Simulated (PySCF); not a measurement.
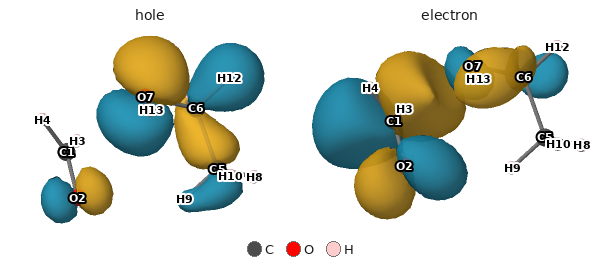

Figure 1: C3H8O2, SMILES `C=O.CCO`. Leading natural transition orbital pair of S₂ (TDA singlet states); the surfaces enclose about 85 % of each orbital's density.

Level of theory: CAM-B3LYP/def2-SVP (PySCF), at a geometry from GFN2-xTB. The pair's geometry is semi-empirical, so its contact may be too short or too long. Without diffuse functions Rydberg states are missing, so the states' numbers hold for this basis only.

Geometry (Å), atoms numbered from 1:

```
C1      -1.7866    0.2631   -0.3296
O2      -1.8368   -0.8063    0.2096
H3      -1.4423    0.3902   -1.3677
H4      -2.1616    1.1854    0.1390
C5       1.5324   -1.0332    0.0208
C6       1.4310    0.4557   -0.2802
O7       0.3254    1.0714    0.3549
H8       2.3385   -1.4742   -0.5588
H9       0.5996   -1.5317   -0.2294
H10      1.7363   -1.1944    1.0783
H11      1.2835    0.6238   -1.3495
H12      2.3561    0.9665    0.0246
H13      0.3203    0.7994    1.2812
```

Characterise the state.

Answer. 7.60 eV (163 nm), f = 0.068, charge transfer; the leading pair carries 97 %; hole on O7 (61 %), C6 (10 %) and H12 (7 %), electron on C1 (42 %), O2 (29 %) and H3 and H4 (6 % each); their centroids lie 2.1 Å apart. In canonical orbitals it is mainly HOMO−1 → LUMO (90 %). The HOMO–LUMO gap is 9.81 eV.

Run time: 4.2 min on 1 thread of Arm Neoverse V2, with other jobs on the host, peak memory 0.65 GiB.
